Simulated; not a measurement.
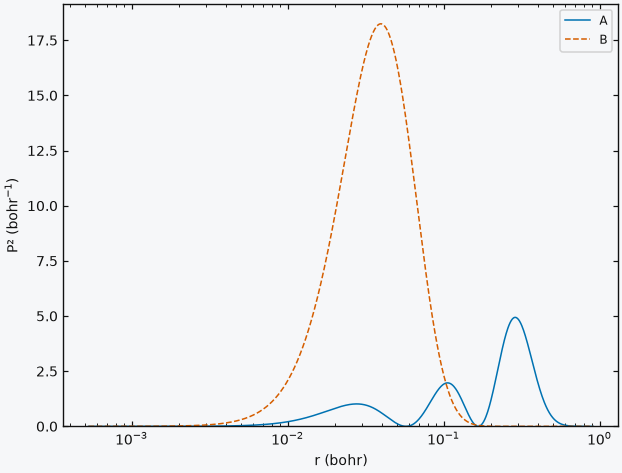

Am⁶⁰⁺ (Z = 95, 35 electrons); electrons: [Ar] 3d10 4s2 4p5. Theory: scalar-relativistic Kohn-Sham, BLYP, spin-unpolarised, spherical densities, finite nucleus (computed with the in-house radial solver).

The plot shows the radial probability densities P² of 2p and 4p.

Which curve belongs to which orbital?

Answer. A is 4p; B is 2p. 2p: outer maximum at 0.0396 bohr, ⟨r⟩ = 0.0512 bohr, 0 nodes, eigenvalue −23.05 keV; 4p: outer maximum at 0.288 bohr, ⟨r⟩ = 0.290 bohr, 2 nodes, eigenvalue −4100 eV.

The run behind this took 0.1 s of wall time on one thread (processor not recorded).
